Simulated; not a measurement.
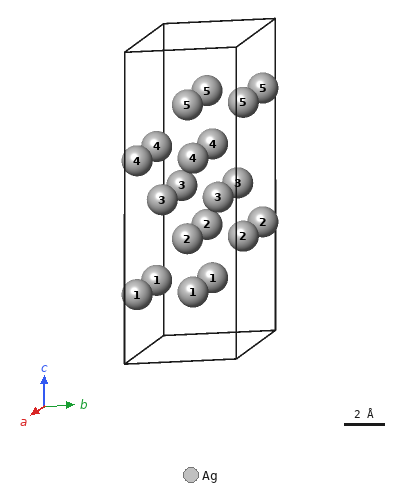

*The structure as given in the input (spheres-only view of the 2 × 2 repeat of the cell, with the vacuum cut short, seen slightly off an axis; atoms are numbered from 1 in the order of the input).*

Single-point calculation of Ag

- system: Ag (slab, 5 atoms in the cell)
- method: DFT, PBEsol, plane waves, PAW, Ueff = 1 eV on Ag d, no spin polarisation

Figures and captions count atoms from 1; the log counts them from 0 in places.

The input:
```yaml
crystal:
  lattice:
    - [2.8669184167, 0.0, 0.0]
    - [-1.4334592084, 2.4828241794, 0.0]
    - [0.0, 0.0, 25.3633]
  atoms:
    - { symbol: Ag, position: [0.833333333, 0.166666667, 0.3154160474] }
    - { symbol: Ag, position: [0.166666667, 0.833333333, 0.4077080234] }
    - { symbol: Ag, position: [0.5, 0.5, 0.5] }
    - { symbol: Ag, position: [0.833333333, 0.166666667, 0.5922919766] }
    - { symbol: Ag, position: [0.166666667, 0.833333333, 0.6845839526] }
kpoints:
  mp_grid: { grid: [13, 13, 1] }
scf:
  occupations: { method: fermi_dirac, width: 0.1 }
  mixing: { algorithm: anderson, beta: 0.05 }
hamiltonian:
  xc: pbesol
  pseudopotentials: { kind: paw }
  hubbard: { sites: [{ species: Ag, l: d, u_eff: 1.0 }], double_counting: amf }
output:
  forces: true
  stress: true
  eigenvalues: true
  populations: true
efield:
  axis: 3
  amplitude: 0
  dipole_correction: true
```

Command:
```bash
dft run input.yaml --threads 2 --pin off --max-ram 4096MiB --backend cpu --events-out ev --progress --plain --runs-dir out
```

The program's output:
```
Ag: projections on atomic orbitals take those of the free atom [Ar 3d10] 4s2 4p6 4d10 5s1, of charge +0.00 (hamiltonian.pseudopotentials.projection_atoms); the dataset's partial waves leave at most 1.2e-5 of an orbital's norm unspanned inside its sphere
Engine: dft, x86_64-unknown-linux-gnu
Pseudopotentials: kind: paw
Pseudopotential: Ag, paw, valence charge 19, recommended cutoff 420 eV (normal), Ag.paw
Functional definition: PBEsol
  exchange = pbesol_x
  correlation = pbesol_c
Crystal: 5 atoms, lattice volume = 180.537 Å³
Basis set: ecut = 420 eV, 3541 PW (Γ), exchange–correlation on 40×40×360 points (8 copies of the dense FFT grid, shifted against one another)
Bands: 57, of which v1, the nominal top of the filled ones, is band 48 counted from 1 (47 counted from 0)
Symmetry: 6 space group operations
k-points: 21 of 169 (time reversal used)
Non-local potential: Ag, projectors of the file, l = 0: 3, l = 1: 2, l = 2: 2, l = 3: 1
PAW form: soft (Blöchl's): semilocal exchange-correlation on the pseudo side does not see the compensation charge
PAW frozen core: Ag, regenerated for the run's functional, and the local potential with it (the file was generated under x = pbe(κ = 0.804, μ = 0.2195149727645171), c = pbe(β = 0.06672455060314922))
PAW one-centre angular grid: Ag, 590 points (default); XC on 64 Gauss nodes
Initial density: superposition of atomic densities (neutral atoms: chi_scale 0, normalization atom)
Initial wavefunctions: pseudopotential atomic-orbital guess
Functional: x = pbesol(κ = 0.804, μ = 0.12345679012345678), c = pbesol(β = 0.046)
SCF iter   1: F=—  HF=-37611.912293 eV  |F-HF|=—  |Δ(HF+E_count)|=         —  Δρ=5.30e-2  dr2=5.48e0  ethr=3.10e-3  p=0.000 e·Å  D=3.33e-13 V/Å  ΔV_dip=-0.00 eV  dr2_dipole=9.45e-8  V_vac-E_F(+/−)=4.66/4.66 eV  ⟨swp⟩=8.1  Hψ=4941  notcnv=0  defer=18
efield: sawtooth ramp at fractional position 0.9500 (placed from the atoms, in the widest stretch of the axis that holds none; the zero of the levels goes with the place), width 0.1000; the density the first Hamiltonian is built on has a dipole p = 0.000 e·Å; the dipole correction subtracts the counter field D = 3.33e-13 V/Å, which shifts the + side's vacuum level by -0.00 eV against the − side's; the planar-averaged density in the ramp window peaks in size at 1.1e-6 e/Å³
preconditioner: auto → LDOS  [metal: Δε(μ)=0.203 eV  Ē_g=9.125 eV  σ=0.100 eV  W_gap=0.44  n_scr=18 (ndim 8)  ℏωp=20.5 eV  f_vac=0.506  D(μ)=1.27/eV (n_scr^D=8)  β=0.05 kept]
SCF iter   2: F=—  HF=-37611.622430 eV  |F-HF|=—  |Δ(HF+E_count)|=   2.90e-1  Δρ=4.84e-2  dr2=4.63e0  ethr=3.10e-3  p=0.000 e·Å  D=7.87e-8 V/Å  ΔV_dip=-0.00 eV  dr2_dipole=4.60e-10  V_vac-E_F(+/−)=4.70/4.70 eV  ⟨swp⟩=1.1  Hψ=1388  notcnv=0  defer=24  κ⁻¹=1.0e0(r=1)
SCF iter   3: F=—  HF=-37610.517877 eV  |F-HF|=—  |Δ(HF+E_count)|=    1.10e0  Δρ=2.00e-2  dr2=4.65e-1  ethr=3.10e-3  p=0.000 e·Å  D=4.51e-7 V/Å  ΔV_dip=-0.00 eV  dr2_dipole=2.49e-9  V_vac-E_F(+/−)=5.01/5.01 eV  ⟨swp⟩=2.4  Hψ=2167  notcnv=0  defer=24  κ⁻¹=9.5e-6(r=2)
SCF iter   4: F=—  HF=-37610.499846 eV  |F-HF|=—  |Δ(HF+E_count)|=   1.80e-2  Δρ=1.42e-2  dr2=4.63e-1  ethr=4.89e-4  p=0.000 e·Å  D=2.39e-7 V/Å  ΔV_dip=-0.00 eV  dr2_dipole=1.33e-10  V_vac-E_F(+/−)=4.87/4.87 eV  ⟨swp⟩=2.0  Hψ=2355  notcnv=0  defer=46  κ⁻¹=2.0e-5(r=3)
SCF iter   5: F=—  HF=-37610.433331 eV  |F-HF|=—  |Δ(HF+E_count)|=   6.65e-2  Δρ=1.07e-2  dr2=1.94e-1  ethr=4.88e-4  p=-0.000 e·Å  D=-3.71e-7 V/Å  ΔV_dip=0.00 eV  dr2_dipole=3.87e-8  V_vac-E_F(+/−)=4.66/4.66 eV  ⟨swp⟩=2.0  Hψ=1283  notcnv=0  defer=46  κ⁻¹=2.0e-6(r=4)
SCF iter   6: F=—  HF=-37610.410678 eV  |F-HF|=—  |Δ(HF+E_count)|=   2.27e-2  Δρ=9.14e-3  dr2=1.28e-1  ethr=2.05e-4  p=-0.000 e·Å  D=-1.60e-7 V/Å  ΔV_dip=0.00 eV  dr2_dipole=2.13e-8  V_vac-E_F(+/−)=4.77/4.77 eV  ⟨swp⟩=2.0  Hψ=2197  notcnv=0  defer=46  κ⁻¹=7.4e-7(r=5)
SCF iter   7: F=—  HF=-37610.382931 eV  |F-HF|=—  |Δ(HF+E_count)|=   2.77e-2  Δρ=4.07e-3  dr2=2.55e-2  ethr=1.34e-4  p=-0.000 e·Å  D=-1.51e-7 V/Å  ΔV_dip=0.00 eV  dr2_dipole=1.02e-8  V_vac-E_F(+/−)=4.71/4.71 eV  ⟨swp⟩=2.7  Hψ=2004  notcnv=0  defer=44  κ⁻¹=6.5e-7(r=6)
SCF iter   8: F=—  HF=-37610.378627 eV  |F-HF|=—  |Δ(HF+E_count)|=   4.30e-3  Δρ=2.22e-3  dr2=6.26e-3  ethr=2.69e-5  p=-0.000 e·Å  D=-2.05e-7 V/Å  ΔV_dip=0.00 eV  dr2_dipole=9.30e-9  V_vac-E_F(+/−)=4.64/4.64 eV  ⟨swp⟩=2.0  Hψ=2173  notcnv=0  defer=44  κ⁻¹=7.6e-8(r=7)
SCF iter   9: F=—  HF=-37610.376607 eV  |F-HF|=—  |Δ(HF+E_count)|=   2.02e-3  Δρ=6.85e-4  dr2=9.28e-4  ethr=6.59e-6  p=0.000 e·Å  D=1.40e-7 V/Å  ΔV_dip=-0.00 eV  dr2_dipole=4.53e-11  V_vac-E_F(+/−)=4.61/4.61 eV  ⟨swp⟩=2.7  Hψ=2383  notcnv=0  defer=44  κ⁻¹=9.2e-8(r=7)
SCF iter  10: F=—  HF=-37610.376445 eV  |F-HF|=—  |Δ(HF+E_count)|=   1.61e-4  Δρ=3.59e-4  dr2=3.84e-4  ethr=9.77e-7  p=0.000 e·Å  D=1.81e-7 V/Å  ΔV_dip=-0.00 eV  dr2_dipole=3.88e-10  V_vac-E_F(+/−)=4.60/4.60 eV  ⟨swp⟩=2.5  Hψ=1813  notcnv=0  defer=44  κ⁻¹=1.1e-7(r=7)
SCF iter  11: F=—  HF=-37610.376372 eV  |F-HF|=—  |Δ(HF+E_count)|=   7.30e-5  Δρ=8.76e-5  dr2=2.02e-5  ethr=4.04e-7  p=0.000 e·Å  D=2.24e-7 V/Å  ΔV_dip=-0.00 eV  dr2_dipole=7.56e-11  V_vac-E_F(+/−)=4.59/4.59 eV  ⟨swp⟩=2.0  Hψ=1657  notcnv=0  defer=44  κ⁻¹=4.5e-9(r=7)
SCF iter  12: F=—  HF=-37610.376438 eV  |F-HF|=—  |Δ(HF+E_count)|=   6.60e-5  Δρ=1.16e-4  dr2=2.24e-5  ethr=2.13e-8  p=0.000 e·Å  D=2.29e-7 V/Å  ΔV_dip=-0.00 eV  dr2_dipole=1.09e-10  V_vac-E_F(+/−)=4.59/4.59 eV  ⟨swp⟩=2.0  Hψ=1751  notcnv=0  defer=44  κ⁻¹=2.4e-8(r=7)
SCF iter  13: F=—  HF=-37610.376439 eV  |F-HF|=—  |Δ(HF+E_count)|=   9.87e-7  Δρ=4.89e-5  dr2=2.95e-6  ethr=2.13e-8  p=0.000 e·Å  D=1.59e-7 V/Å  ΔV_dip=-0.00 eV  dr2_dipole=4.28e-11  V_vac-E_F(+/−)=4.58/4.58 eV  ⟨swp⟩=2.4  Hψ=1691  notcnv=0  defer=44  κ⁻¹=1.8e-8(r=7)
SCF iter  14: F=—  HF=-37610.376440 eV  |F-HF|=—  |Δ(HF+E_count)|=   2.39e-7  Δρ=3.18e-5  dr2=1.03e-6  ethr=3.11e-9  p=0.000 e·Å  D=1.23e-7 V/Å  ΔV_dip=-0.00 eV  dr2_dipole=3.95e-11  V_vac-E_F(+/−)=4.58/4.58 eV  ⟨swp⟩=2.6  Hψ=1714  notcnv=0  defer=44  κ⁻¹=2.9e-8(r=7)
SCF iter  15: F=—  HF=-37610.376440 eV  |F-HF|=—  |Δ(HF+E_count)|=   8.04e-7  Δρ=1.30e-5  dr2=2.83e-7  ethr=1.08e-9  p=0.000 e·Å  D=1.63e-8 V/Å  ΔV_dip=-0.00 eV  dr2_dipole=4.03e-13  V_vac-E_F(+/−)=4.58/4.58 eV  ⟨swp⟩=2.0  Hψ=1733  notcnv=0  defer=44  κ⁻¹=5.4e-7(r=7)
SCF iter  16: F=-37610.376440 eV  HF=-37610.376440 eV  |F-HF|=1.22e-7  |Δ(HF+E_count)|=   2.78e-8  Δρ=6.42e-6  dr2=4.91e-8  ethr=1.05e-10  p=0.000 e·Å  D=1.46e-8 V/Å  ΔV_dip=-0.00 eV  dr2_dipole=4.47e-13  V_vac-E_F(+/−)=4.58/4.58 eV  ⟨swp⟩=14.0  Hψ=5438  notcnv=0
SCF 1 converged in 16 iterations: F = -37610.376440 eV  dr2 = 4.91e-8
  greatest PAW one-centre occupation: 1.001 electrons in one spin orbital (limit 2), on the Ag atom at site 2 (counted from 0), in its partial waves of l = 0
```

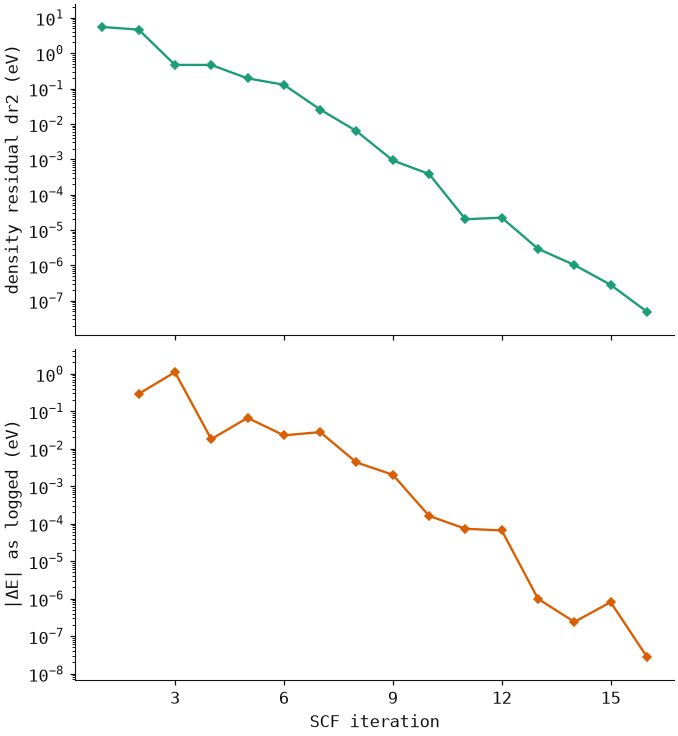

*Convergence of the self-consistent field: density residual dr2 and size of the energy change against the SCF iteration.*

The residual falls almost steadily, with no more than small rises.

```
SCF converged after 16 iterations
Stability not checked: this state was not tested for a lower state beside it, because the mixer in use, unlike msr1, does not test its closes by its own steps (another_mixer; see scf.mixing.algorithm and scf.lower_state_search)
Free energy (F): -37610.376440 eV
Harris-Foulkes:  -37610.376440 eV  (|F-HF|=1.22e-7)
Internal energy: -37610.334518 eV  (E = F + TS)
E sigma→0 (E₀):  -37610.355479 eV
Entropy (-TS):   -0.041922 eV (-8.384 meV/atom)
Fermi energy:    5.786348 eV
Dipole field:    D = -0.000001 V/Å  (p = -0.000001 e·Å, saw-weighted, corrected)
Work function:   Φ+ = 4.5804 eV   Φ− = 4.5804 eV
Levels:          The Fermi level and band energies are counted from a zero that moves with the ramp; work functions are not
--- Per-component energies (eV) ---
  E_band       = -2273.241088
  E_kinetic    = 2636.496667
  E_local      = -155143.978545  (includes V_loc(G=0)·N_el)
  E_nonlocal   = 413.308033
  E_hartree    = 76524.230859
  E_xc         = -917.130322
  E_vxc        = -1170.065193  (∫ρ·V_xc dr)
  E_hubbard    = -0.000445  (on-site DFT+U / exact-exchange correction)
  E_vhub       = -0.000891  (the Hubbard potential's part of the band-sum identity)
  E_paw        = -19173.546046  (= ΣΔE_a)
  E_vpaw       = -2057.461252  (= ΣTr[D̂ρ^β])
  E_aug_tail   = 0.001485  (compensation charges beyond the density's cutoff)
  E_efield     = 0.000000  (sawtooth field / dipole correction)
  E_vefield    = 0.000000  (∫n·V_field dr)
  E_ewald      = 58048.670101
  E_core_change = 1.613695  (= ΣΔE_core)
  E_smearing   = -0.041922  (= −TS)
  E_closure    = -0.000000  (closes the sum)
  Σ components = -37610.376440   (vs F -37610.376440, Δ=0.00e0)
DFT+U double counting: amf (around mean field; hamiltonian.hubbard.double_counting)
--- Forces (eV/Å), atoms counted from 1 ---
  atom   1  Ag     0.00000000     0.00000000     0.02006447
  atom   2  Ag     0.00000000     0.00000000    -0.01751756
  atom   3  Ag     0.00000000     0.00000000     0.00000006
  atom   4  Ag    -0.00000000     0.00000000     0.01751749
  atom   5  Ag    -0.00000000    -0.00000000    -0.02006433
  max |Σ_I F_I| component: 1.41e-7 eV/Å
--- Stress (GPa, compression-positive) ---
       -1.290328      -0.000000      -0.000000
       -0.000000      -1.290328       0.000000
       -0.000000       0.000000      -0.094110
  P = ⅓ Tr σ = -0.8916 GPa (-8.916 kbar)
--- Band table (eV; the first three rows and the last of 21) ---
  k-point 0: bands = ["-86.3061", "-86.2511", "-86.2503", "-85.9763", "-85.9763", "-49.8478", "-49.7632", "-49.7407", "-49.7407", "-49.7159", "-49.6812", "-49.6812", "-49.6796", "-49.6796", "-49.4488", "-49.4486", "-49.4225", "-49.4225", "-49.4225", "-49.4225", "-2.1149", "-1.3793", "-0.8818", "-0.5978", "-0.5802", "0.7797", "0.8167", "0.8167", "0.8637", "0.8734", "0.8734", "0.9680", "0.9680", "1.2122", "1.2122", "1.2291", "1.2291", "1.3646", "1.8835", "1.8835", "1.9895", "1.9895", "2.2279", "2.2279", "2.5534", "2.5534", "2.7069", "2.7069", "2.8064", "4.9459", "5.7785", "9.8678", "10.3000", "10.7260", "11.9589", "12.3204", "14.4394"]
  k-point 1: bands = ["-86.3053", "-86.2504", "-86.2496", "-85.9756", "-85.9756", "-49.8455", "-49.7659", "-49.7447", "-49.7428", "-49.7175", "-49.6881", "-49.6874", "-49.6832", "-49.6815", "-49.4481", "-49.4479", "-49.4303", "-49.4303", "-49.4245", "-49.4245", "-1.9502", "-1.2224", "-0.7622", "-0.4635", "-0.4594", "0.6935", "0.7471", "0.7607", "0.9024", "0.9256", "0.9354", "0.9707", "1.0541", "1.1127", "1.1865", "1.2823", "1.3113", "1.3115", "1.8241", "1.8252", "1.8922", "2.0030", "2.0807", "2.2276", "2.4100", "2.5196", "2.5547", "2.7127", "3.3175", "5.2135", "6.1514", "9.9837", "10.4434", "10.8427", "12.0956", "12.4504", "14.5809"]
  k-point 2: bands = ["-86.3031", "-86.2484", "-86.2477", "-85.9735", "-85.9735", "-49.8391", "-49.7814", "-49.7486", "-49.7480", "-49.7247", "-49.7103", "-49.7027", "-49.6887", "-49.6867", "-49.4521", "-49.4521", "-49.4460", "-49.4458", "-49.4300", "-49.4300", "-1.4928", "-0.8134", "-0.4731", "-0.1876", "-0.1069", "0.4629", "0.5817", "0.6313", "0.8142", "0.9410", "1.0591", "1.0711", "1.1507", "1.1510", "1.2667", "1.2967", "1.4362", "1.4370", "1.5407", "1.7181", "1.7893", "1.9394", "2.0110", "2.1844", "2.2270", "2.5558", "2.7272", "2.7368", "3.9810", "5.8602", "7.0694", "10.3266", "10.8741", "11.2093", "12.5121", "12.8416", "15.0014"]
  k-point 20: bands = ["-86.2909", "-86.2367", "-86.2367", "-85.9620", "-85.9620", "-49.8538", "-49.8341", "-49.8177", "-49.7877", "-49.7745", "-49.7672", "-49.7452", "-49.7340", "-49.7330", "-49.5267", "-49.5267", "-49.5071", "-49.5071", "-49.4355", "-49.4354", "-0.1787", "-0.1519", "0.0547", "0.1051", "0.2882", "0.3026", "0.3380", "0.4587", "0.6498", "0.8831", "0.9539", "1.0618", "1.3028", "1.3117", "1.4907", "1.4927", "1.7096", "1.7870", "1.9626", "2.0281", "2.3916", "2.5283", "2.6094", "2.6469", "2.7257", "7.7931", "8.4629", "9.3913", "9.7345", "9.8806", "10.4101", "10.5944", "11.0020", "11.7146", "11.8266", "12.4695", "13.0245"]
Occupation matrices written to [file]
--- Löwdin populations: 5 sites ---
  site symbol       q [e]
     0     Ag     18.9046
     1     Ag     18.8730
     2     Ag     18.8530
     3     Ag     18.8730
     4     Ag     18.9046
  spilling = 0.006230 (of n_electrons = 95.000000)
```

File populations.tsv:
```
# site	symbol	l	j	q
# orbitals = lowdin
# n_electrons = 95.000000
# spilling = 0.006230
# projection_atom_Ag: [Ar 3d10] 4s2 4p6 4d10 5s1
0	Ag	0_4S	-	1.994188
0	Ag	0_5S	-	1.036741
0	Ag	1_4P	-	5.997906
0	Ag	2_4D	-	9.875737
1	Ag	0_4S	-	1.992354
1	Ag	0_5S	-	1.023365
1	Ag	1_4P	-	5.998104
1	Ag	2_4D	-	9.859145
2	Ag	0_4S	-	1.992238
2	Ag	0_5S	-	1.008320
2	Ag	1_4P	-	5.998106
2	Ag	2_4D	-	9.854366
3	Ag	0_4S	-	1.992354
3	Ag	0_5S	-	1.023365
3	Ag	1_4P	-	5.998104
3	Ag	2_4D	-	9.859145
4	Ag	0_4S	-	1.994188
4	Ag	0_5S	-	1.036741
4	Ag	1_4P	-	5.997906
4	Ag	2_4D	-	9.875737
```

Summary:

```csv
quantity,value
outcome,converged
electrons treated,95
free energy,−37610.3764 eV
Fermi energy,5.786 eV
largest force (length of the vector),0.020 eV/Å
hardware,"2 threads of Intel Xeon @ 2.90GHz (Ice Lake), 64 GiB of memory available, shared host"
wall time,12 s (CPU time 24 s)
peak memory,0.57 GiB
```

Settings chosen away from the usual ones: hamiltonian.hubbard = {"sites": [{"species": "Ag", "l": "d", "u_eff": 1.0}], "double_counting": "amf"}, scf.mixing.algorithm = "anderson", scf.mixing.beta = 0.05.
